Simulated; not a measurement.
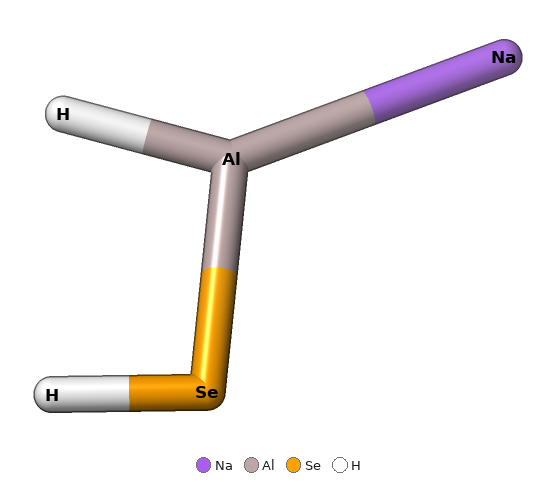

Starting geometry of the run.

The calculation was set up as follows.

```yaml
crystal:
  periodic: [false, false, false]
  atoms:
    - {symbol: Na, position_ang: [-2.843300, -1.054310, -1.055620]}
    - {symbol: Al, position_ang: [-0.510230, -0.373570, 0.222710]}
    - {symbol: Se, position_ang: [1.022410, 1.082130, -0.867860]}
    - {symbol: H, position_ang: [0.290950, -0.632220, 1.576150]}
    - {symbol: H, position_ang: [2.040170, 0.977970, 0.124620]}
basis:
  gaussian: {orbitals: def2-TZVP}
hamiltonian: {xc: pbe0, dispersion: d4}
relax: {f_tol: 0.005, max_steps: 200}
```

Command:

```sh
dft run in.yaml --threads 2 --pin off --events-out ev --progress --plain --max-ram 4352MiB
```

Result (its end):

```
mean field -76382.75155473 eV, -2807.0143455477 hartree, gradient 1.6e-5 eV, S^2 0.000000; 1 other end points of the search recorded, 0 dependent functions left out
the calculation of the forces begins
reference -76382.75158503 eV, -2807.0143466613 hartree; 30, 30 occupied and 99, 99 virtual orbitals, 1065 factors
Total energy: -76382.83284137 eV, -2807.0173327767 hartree
Atom 0 at    -2.913764    -1.042812    -1.090859 Å, force     0.000666     0.001086     0.000211 eV/Å
Atom 1 at    -0.451923    -0.376127     0.251270 Å, force    -0.000058    -0.001628     0.001401 eV/Å
Atom 2 at     1.035605     1.049401    -0.924476 Å, force     0.001758    -0.000525     0.000095 eV/Å
Atom 3 at     0.240753    -0.725768     1.665327 Å, force    -0.000434    -0.000063    -0.000777 eV/Å
Atom 4 at     2.089329     1.095306     0.098739 Å, force    -0.001931     0.001129    -0.000930 eV/Å
Dipole moment:    -1.410764    -0.537909    -0.467601 e Å
```

Run time: the PBE0-D4/def2-TZVP relaxation behind this (5 atoms in its input) took 26 s on 2 threads of Arm Neoverse V1. The host was shared, and the program was a development build.
